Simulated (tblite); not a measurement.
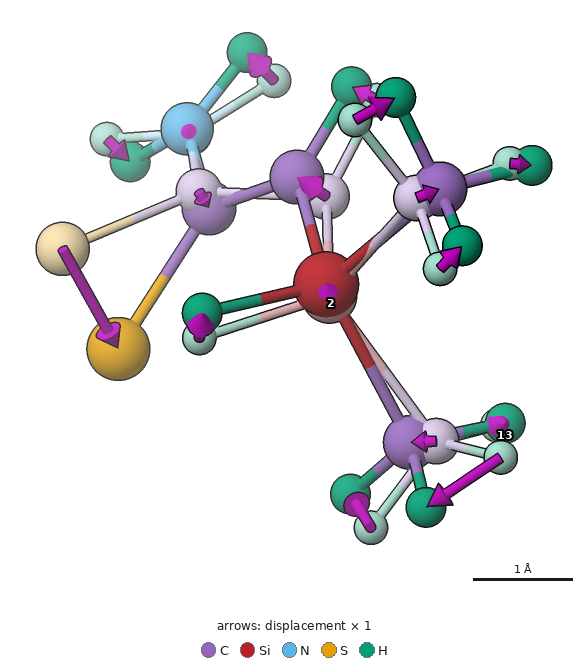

This is a relaxation of C4H10NSSi (multiplicity 2). The starting structure is drawn faded, the final one solid; purple arrows show the displacements, at their true length. The two geometries are superimposed by the best rigid fit.

The picture is a ball-and-stick view, seen from a free direction.

The calculation used tblite 0.8.0, GFN2-xTB geometry optimisation, gas phase. 

**Which element moves most?**

Sulfur: up to 1.34 Å, against 0.92 Å for hydrogen.

**What did the optimiser do to the structure, and how much energy did it gain?**

The energy falls by 102.1 kJ/mol in 152 geometry steps. The S atom moves most after the best rigid fit: 1.34 Å. Largest moves by element: S 1.34 Å, H 0.92 Å, C 0.43 Å, Si 0.21 Å, N 0.13 Å. Some distances before and after: S–Si 3.174 → 3.268 Å, C–C 1.458 → 1.370 Å, C–S 1.641 → 1.710 Å, H–N 1.068 → 1.006 Å. Among the angles between lasting bonds that change: Si–C–C 114.3° → 123.0°, H–C–H 114.2° → 107.7°, Si–C–H 114.9° → 120.4°. Among other motions, groups turn about C–Si by about 45°. Cost: 1.3 s on 1 thread of Arm Neoverse V1 (shared host).
